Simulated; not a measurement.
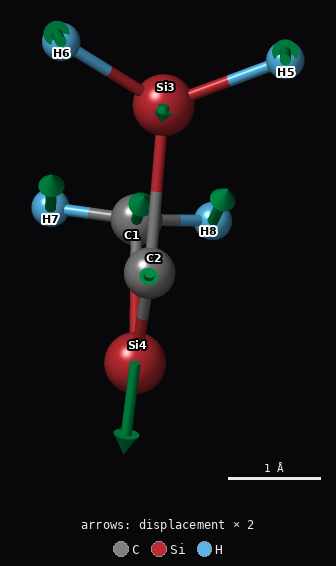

This is a relaxation of C₂H₄Si₂. The starting structure is drawn; green arrows show the displacements, magnified 2 times. The two geometries are superimposed by the best rigid fit.

A ball-and-stick model, seen from a free direction.

It is one of the separated reactants of a reaction.

Computed with RKS PBE-D4/def2-SVP.

The input:
```yaml
crystal:
  periodic: [false, false, false]
  atoms:
    - {symbol: C, position_ang: [-0.703511, -0.792870, -0.386877]}
    - {symbol: C, position_ang: [1.129458, -0.475289, 0.378159]}
    - {symbol: Si, position_ang: [0.345623, 1.180665, 0.300006]}
    - {symbol: Si, position_ang: [0.919989, -1.697016, 0.125998]}
    - {symbol: H, position_ang: [0.992229, 2.115592, -0.648585]}
    - {symbol: H, position_ang: [0.099184, 1.800028, 1.622000]}
    - {symbol: H, position_ang: [-1.520165, -1.102644, 0.213719]}
    - {symbol: H, position_ang: [-0.873702, -0.874236, -1.429957]}
basis:
  gaussian: {orbitals: def2-SVP}
hamiltonian: {xc: pbe, dispersion: d4}
relax: {f_tol: 0.03, max_steps: 250}
```

Run as
```bash
dft run in.yaml --threads 2 --pin off --events-out ev --progress --plain --max-ram 4352MiB
```

What happened in the run?

After 7 accepted moves (8 points after the start) the energy has fallen by 9.007 eV. The largest force component goes from 47 to 0.0091 eV/Å. The line search rejected the trial step at point 5 of the run. The largest move after the best rigid fit is that of Si4, 0.55 Å. By element the largest moves are Si 0.55 Å, H 0.35 Å, C 0.35 Å. Near-neighbour distances that change, for instance: C2–Si4 1.265 → 1.711 Å, Si3–Si4 2.940 → 3.384 Å, C1–Si3 2.338 → 1.926 Å, C1–Si4 1.928 → 2.268 Å. New bonds form, among them: C1–Si3 (2.34 → 1.93 Å). Bond angles that change, for instance: C1–Si4–C2 74.9° → 47.7°, Si3–C2–Si4 142.5° → 151.1°, Si4–C1–H7 111.2° → 103.5°. The run took 13 s on 2 threads of Arm Neoverse V2, on a shared host.
